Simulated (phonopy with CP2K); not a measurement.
# How the atoms of SnO₂ vibrate

A single layer of SnO₂ with a hexagonal cell, 2.0 Å from its lowest to its highest nuclei. Drawn are three of the zone-centre modes. The arrows give direction and relative size of each atom's displacement. Modes computed with LDA in CP2K and phonopy by finite displacements in a 1 × 1 × 1 supercell (9 × 9 × 1 k-points for the unit cell).

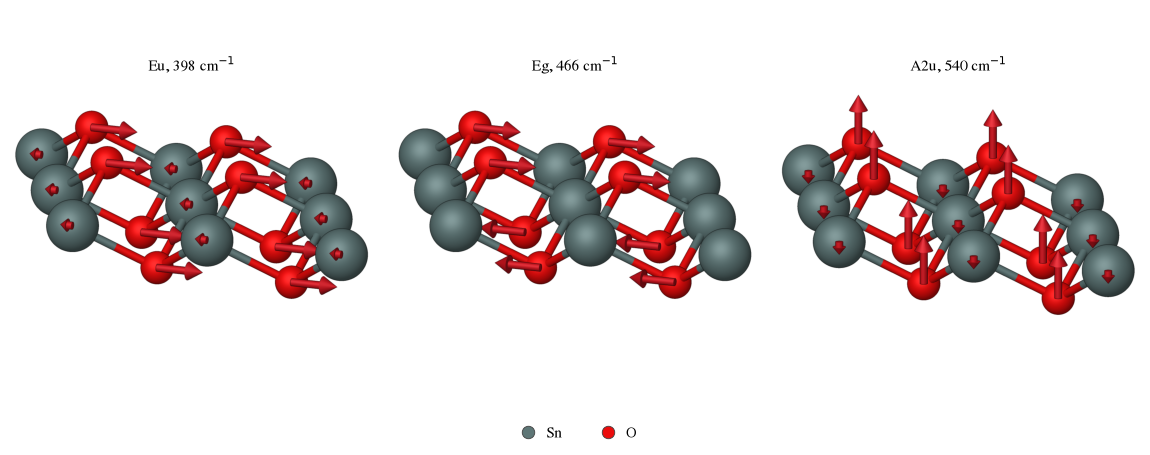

The Eu mode at 398 cm⁻¹ is twofold, so the motion can also point elsewhere; in it O has 79 % of the kinetic energy. The Eg mode at 466 cm⁻¹ is twofold, so the motion can also point elsewhere; in it only O atoms move. The A2u mode at 540 cm⁻¹: O has 79 % of the kinetic energy.

Cost of the run (CP2K, forces on displaced supercells, LDA, SnO2, 3 atoms, k-mesh 9×9×1, basis DZVP-MOLOPT-SR-GTH, supercell 1×1×1): 2.7 min of wall time on 2 threads of Arm Neoverse V1, shared host.
